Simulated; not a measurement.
# Ligand exchange: In(CH3)2(NH2) + C4H10O → In(CH3)2(OH) + C4H11N

Species: In(CH3)2(NH2), singlet; C4H10O (tert-butanol) `CC(C)(C)O`, singlet; In(CH3)2(OH), singlet; C4H11N (tert-butylamine) `CC(C)(C)N`, singlet. The partners trade NH2 for OH: In–NH2 and C–OH bonds give way to In–OH and C–NH2.

Shapes, held fixed at every level: PBE0-D4/def2-TZVP. Flexible molecules stand in one conformer, not always the lowest. Programs: an electronic-structure code. Electronic energies: no zero-point or thermal term.

```json
{"level": "PBE-D4/def2-TZVPP", "kind": "GGA", "ΔE (kJ/mol)": "-31.0", "less CCSD(T)/def2-TZVPP": "-2.6"}
{"level": "B3LYP-D4/def2-TZVPP", "kind": "global hybrid", "ΔE (kJ/mol)": "-29.2", "less CCSD(T)/def2-TZVPP": "-0.8"}
{"level": "PBE0-D4/def2-TZVPP", "kind": "global hybrid", "ΔE (kJ/mol)": "-28.1", "less CCSD(T)/def2-TZVPP": "+0.3"}
{"level": "MP2/def2-SVP", "kind": "perturbation theory", "ΔE (kJ/mol)": "-33.8", "less CCSD(T)/def2-TZVPP": "-5.4"}
{"level": "CCSD(T)/def2-SVP", "kind": "coupled cluster or CI", "ΔE (kJ/mol)": "-29.4", "less CCSD(T)/def2-TZVPP": "-1.0"}
{"level": "CCSD/def2-SVP", "kind": "coupled cluster or CI", "ΔE (kJ/mol)": "-28.9", "less CCSD(T)/def2-TZVPP": "-0.5"}
{"level": "CCSD/def2-TZVPP", "kind": "coupled cluster or CI", "ΔE (kJ/mol)": "-27.2", "less CCSD(T)/def2-TZVPP": "+1.2"}
{"level": "CCSD(T)/def2-TZVPP", "kind": "coupled cluster or CI", "ΔE (kJ/mol)": "-28.4", "less CCSD(T)/def2-TZVPP": "0.0"}
```

The highest level, CCSD(T)/def2-TZVPP, gives ΔE = -28.4 kJ/mol; the levels span -33.8 to -27.2. The column of differences is taken from that level and isn't an error. No measured value is set beside it here. For atoms past krypton def2 sets carry core potentials with scalar relativity. Outer-core shells of In are correlated in most correlated rows, in sets that cover them unevenly.

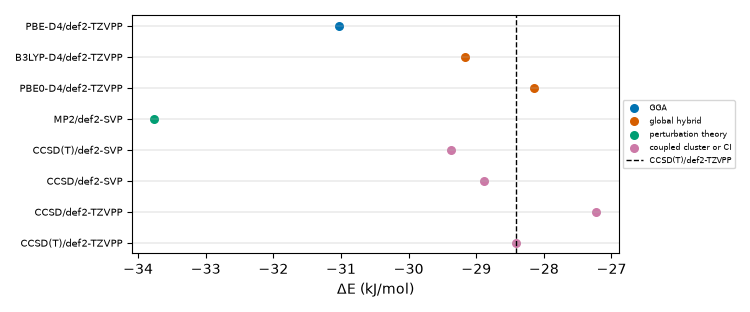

The values of the table, level by level.

Cost: 22 timed runs behind this (inputs of 11 to 16 atoms) took 1.9 s to 17 min of wall time each (median 7 s), on 4 threads of Arm Neoverse V1 or Arm Neoverse V2 (where recorded). Of these: PBE-D4/def2-TZVPP single point (4 runs), 1.9 to 4.4 s each; B3LYP-D4/def2-TZVPP single point (4 runs), 3.4 to 11 s each; CCSD(T)/def2-SVP single point (4 runs), 3.9 to 12 s each; CCSD(T)/def2-TZVPP single point (4 runs), 42 s to 17 min each. Each time covers all that its run computed. Some hosts were shared, and the program was a development build.
